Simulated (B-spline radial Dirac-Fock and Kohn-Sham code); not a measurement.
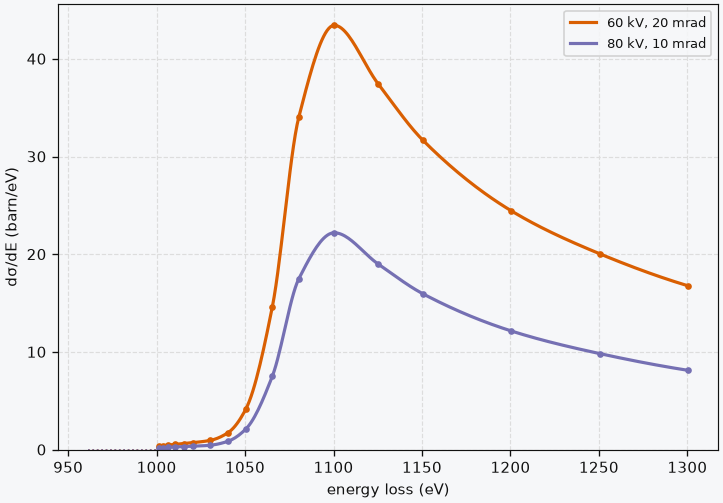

Energy-differential cross section of an inner-shell edge in electron energy loss, for the beam voltage and collection angle in the key. System: atomic Cn, N7 (4f7/2) edge at 1000.4 eV (a computed orbital energy). Method: the first Born approximation on oscillator strengths in a Dirac–Hartree–Slater potential with a Latter tail, continuum alone (no white lines or fine structure) (computed with a radial B-spline solver).

What partial cross section goes with a 100 eV window at 60 kV, 20 mrad?

1360 barn.

What shape has the edge at 60 kV, 20 mrad?

A delayed maximum about 100 eV above the edge; the outgoing g wave must pass a centrifugal barrier.
